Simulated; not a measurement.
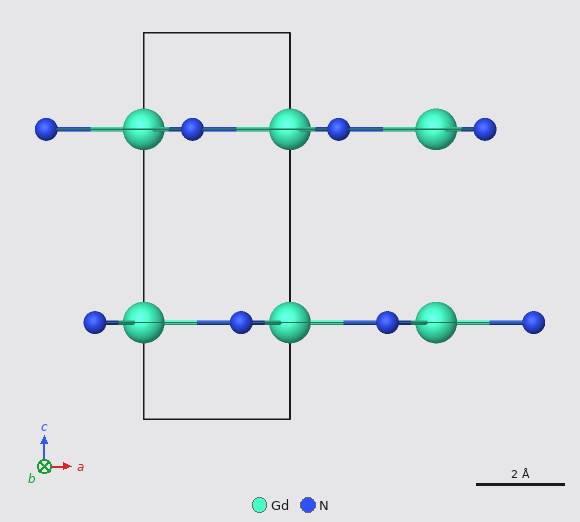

Starting structure of solid GdN (a generated structure, set up in P6_3/mmc) (coarse preliminary run). A polyhedral model of the cell of the calculation, repeated 2 × 1 × 1 with one cell outlined, seen along the b axis.

The calculation used DFT PBE, scalar-relativistic, plane waves, PAW.

Input file:
```yaml
crystal:
  lattice:
    - [3.8452442286, 0.0, 0.0]
    - [-1.9226221143, 3.3300791857, 0.0]
    - [0.0, 0.0, 8.7996561437]
  atoms:
    - { symbol: Gd, position: [0.0, 0.0, 0.25], spin: 7.0 }
    - { symbol: Gd, position: [0.0, 0.0, 0.75], spin: 7.0 }
    - { symbol: "N", position: [0.6666666667, 0.3333333333, 0.25] }
    - { symbol: "N", position: [0.3333333333, 0.6666666667, 0.75] }
basis:
  ecutwfc: 420
kpoints:
  mp_grid: { grid: [6, 6, 2] }
hamiltonian:
  xc: pbe
scf:
  occupations: { method: gaussian, width: 0.1 }
  lower_state_search: "off"
output:
  forces: true
  stress: true
  eigenvalues: true
  populations: true
magnetization:
  spin_polarized: true
relax:
  adjacent_minimum: "off"
  f_tol: 0.04
  max_steps: 70
  cell: { stress_tol: 0.4 }
```

Run as
```bash
dft run input.yaml --threads 1 --pin off --max-ram 2560MiB --backend cpu --events-out ev --progress --plain --runs-dir out
```

What does the optimiser find from here?

After 1 accepted move (2 points after the start) the energy has fallen by 0.8 meV per atom. All forces vanish by symmetry, so only the cell relaxes. Pressure: −0.18 GPa at the start and 0.25 GPa at the end. The SCF was repeated once at an unchanged geometry on a basis and grid sized afresh for the cell, which shifted the energy by 0.2 meV per atom at most. No atom moves by more than 0.005 Å relative to the cell. The drawn cell changes as follows: a = b 3.845 → 3.836 Å (−0.2 %), c 8.800 → 8.907 Å (+1.2 %); the volume changes by +0.7 %. Near-neighbour distances that change, for instance: Gd1–N3 2.220 → 2.215 Å. The space group stays P6_3/mmc (No. 194). The run took 76 s on 1 thread of Intel(R) Xeon(R) Processor @ 2.50GHz (Skylake/Cascade Lake), with other jobs on the host, peak memory 0.46 GiB.

The structure at the end:

```
Gd N
1.0
     3.83620    0.00000    0.00000
    -1.91810    3.32224    0.00000
     0.00000    0.00000    8.90678
Gd N
2 2
Direct
  0.00000 0.00000 0.25000
  0.00000 0.00000 0.75000
  0.66667 0.33333 0.25000
  0.33333 0.66667 0.75000
```

After the run, drawn alike:

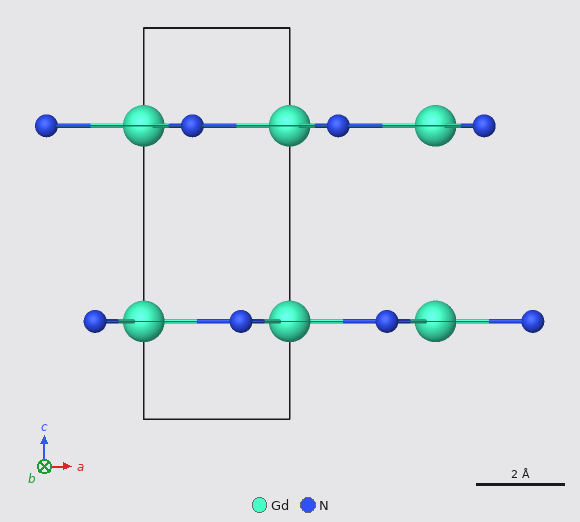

Limits of the set-up: layers or molecules are held without a dispersion correction, so their spacing is unreliable.
